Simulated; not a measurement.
**YbBi: single-point calculation (part 1 of 3)**

The run: single-point calculation of YbBi (4 atoms in the cell). Method and program: DFT PBE+U, scalar-relativistic, plane waves, PAW, Ueff = 6 eV on Yb f, spin-polarised.

The structure was built on a prototype by a generator; it need not be a known phase. It belongs to a series of runs on one base structure; here: coarse mesh, to find the state of the open shells. Figures and captions count atoms from 1; the log counts them from 0 in places.

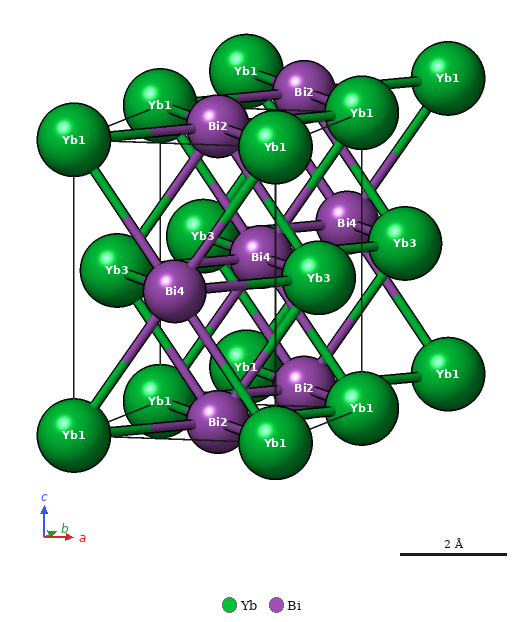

The input geometry (ball-and-stick view of the reduced cell, repeated 1 × 2 × 1, seen slightly off an axis; atoms are numbered from 1 in the order of the input).

## The input
```yaml
crystal:
  lattice:
    - [3.9782629517, 0.0, 0.0]
    - [0.0, 3.9782629517, 3.9782629517]
    - [0.0, 0.0, 7.9565259034]
  atoms:
    - { symbol: Yb, position: [0.0, 0.0, 0.0], spin: 1.0 }
    - { symbol: Bi, position: [0.5, 0.5, 0.0] }
    - { symbol: Yb, position: [0.0, 0.0, 0.5], spin: -1.0 }
    - { symbol: Bi, position: [0.5, 0.5, 0.5] }
basis:
  ecutwfc: 420
  ecutrho_ratio: 4
kpoints:
  mp_grid: { grid: [4, 4, 4] }
hamiltonian:
  xc: pbe
  hubbard: { sites: [{ species: Yb, l: f, u_eff: 6.0 }] }
scf:
  occupations: { method: gaussian, width: 0.05 }
output:
  forces: true
  stress: true
  eigenvalues: true
  populations: true
  hubbard: { sites: [{ species: Yb, l: f }] }
magnetization:
  spin_polarized: true
```

Run on 2 threads of Arm Neoverse V1, 24 GiB of memory available, shared host.

Launch command:
```bash
dft run input.yaml --threads 2 --pin off --max-ram 2662MiB --backend cpu --events-out ev --progress --plain --runs-dir out
```

## What the program printed
```
Yb: projections on atomic orbitals take those of the free atom [Kr 4d10] 4f14 5s2 5p6 5d0 6s2, of charge +0.00 (hamiltonian.pseudopotentials.projection_atoms); the dataset's partial waves leave at most 1.5e-4 of an orbital's norm unspanned inside its sphere
Bi: projections on atomic orbitals take those of the free atom [Xe 4f14] 5d10 6s2 6p3, of charge +0.00 (hamiltonian.pseudopotentials.projection_atoms); the dataset's partial waves leave at most 4.7e-5 of an orbital's norm unspanned inside its sphere
Engine: dft, aarch64-unknown-linux-gnu
Pseudopotentials: kind: paw
Pseudopotential: Yb, paw, valence charge 24, recommended cutoff 420 eV (normal), Yb.paw
Pseudopotential: Bi, paw, valence charge 15, recommended cutoff 420 eV (normal), Bi.paw
Functional definition: PBE
  parameter kappa = 0.804
  parameter beta = 0.06672455060314922
  exchange = pbe_x(kappa = kappa, mu = beta*pi^2/3)
  correlation = pbe_c(beta = beta)
Crystal: 4 atoms, lattice volume = 125.925 Å³
Basis set: ecut = 420 eV, 2465 PW (Γ), exchange–correlation on 54×80×108 points (8 copies of the dense FFT grid, shifted against one another)
Bands: 48, of which v1, the nominal top of the filled ones, is band 39 counted from 1 (38 counted from 0)
Symmetry: 16 space group operations
Space group: P4/mmm (ITA 123), of the structure as read, at distance tolerance 5.0e-5 Å
Magnetic group: BNS 123.349 (UNI 1009), of the structure as read, at distance tolerance 5.0e-5 Å
k-points: 18 of 64
Non-local potential: Yb, projectors of the file, l = 0: 3, l = 1: 2, l = 2: 2, l = 3: 3
Non-local potential: Bi, projectors of the file, l = 0: 2, l = 1: 2, l = 2: 2, l = 3: 2
PAW form: soft (Blöchl's): semilocal exchange-correlation on the pseudo side does not see the compensation charge
PAW one-centre angular grid: Yb, 590 points (default); XC on 64 Gauss nodes
PAW one-centre angular grid: Bi, 590 points (default); XC on 64 Gauss nodes
Initial density: superposition of atomic densities (chi_scale 0.1, normalization cell)
Starting magnetic order: antiferromagnet; a translation exchanges its spin sublattices: spin-degenerate at every k-point
Initial wavefunctions: pseudopotential atomic-orbital guess
Functional: x = pbe(κ = 0.804, μ = 0.2195149727645171), c = pbe(β = 0.06672455060314922)
iter 1 solved again at ethr=2.01e-3 eV; its pass at ethr=3.10e-3 eV (dr2=1.57e0 eV) is discarded
```

Time and hardware: the PBE+U single point behind this (4 atoms in its input) needed 2.8 min of wall time on 2 threads of Arm Neoverse V1. The machine was shared with other jobs. The program was a development build.
